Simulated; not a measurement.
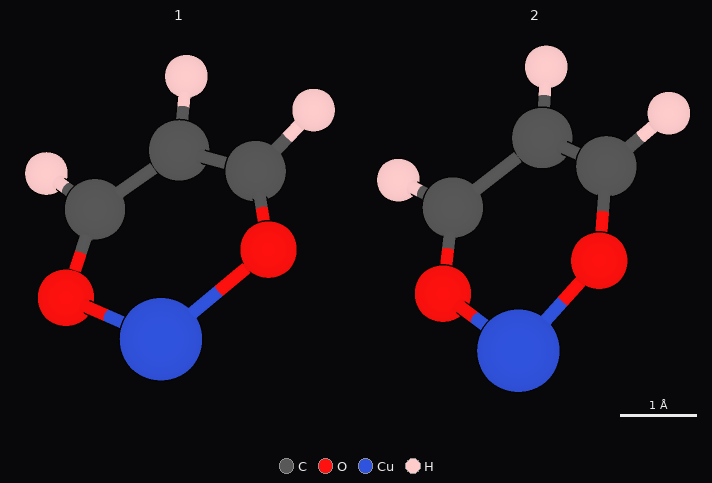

Two geometries of C3H3CuO2 (coarse preliminary run), drawn at one scale. One is the start of a relaxation, the other its converged end. A ball-and-stick model, seen at a tilt.

Theory: RKS PBE-D4/def2-SVP. (force threshold 0.03 eV/Å; at most 200 steps)

### Which geometry has the lower energy?

Structure 1 is the relaxed one. The start comes from a force field. The energy falls by 2.606 eV in 7 geometry steps. The largest force component goes from 9.3 to 0.019 eV/Å. The atom that moves furthest after the best rigid fit is an O atom (0.39 Å). Largest moves by element: O 0.39 Å, C 0.19 Å, Cu 0.17 Å, H 0.14 Å. Near-neighbour distances that change, for instance: C–Cu 3.137 → 2.807 Å, Cu–O 1.611 → 1.897 Å, Cu–O 1.738 → 1.897 Å, C–O 1.418 → 1.286 Å. Bond angles that change, for instance: C–O–Cu 128.8° → 105.7°, O–Cu–O 98.9° → 118.2°, C–C–O 119.4° → 129.8°. Cost: 17 s on 4 threads of Arm Neoverse V1, on a shared host.
